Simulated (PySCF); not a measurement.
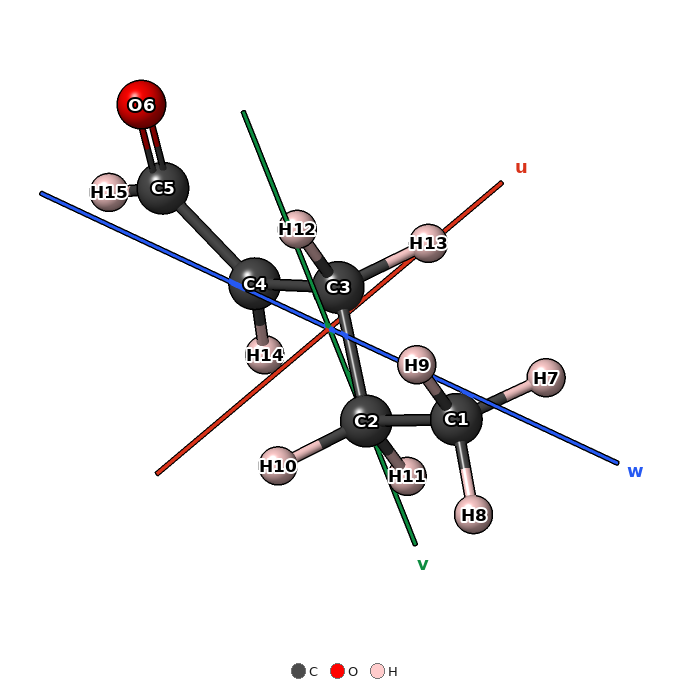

The lines u, v and w are the principal axes of the g tensor. The species is neutral and a spin doublet. The computed structure is the end point of a GFN2-xTB optimisation. No frequency run is at hand to confirm it as a minimum. Properties computed with UKS B3LYP, pcH-1 on C H O, non-relativistic, mean-field spin-orbit, GIAO (PySCF 2.14.0).

Along which axis does g lie farthest from the free-electron value?

Answer. Along v (nearly parallel to the C5–O6 bond): the shift is 6345 ppm.

Give the principal values and shifts.

| axis | g | shift (ppm) |
| --- | --- | --- |
| u | 2.00211 | −207 |
| v | 2.00866 | 6345 |
| w | 2.00425 | 1934 |

Timing: the PySCF run behind this (15 atoms in its input) needed 69 s on one thread of Arm Neoverse N1, with a peak memory of 0.86 GiB. The host was shared, so the time is rough.
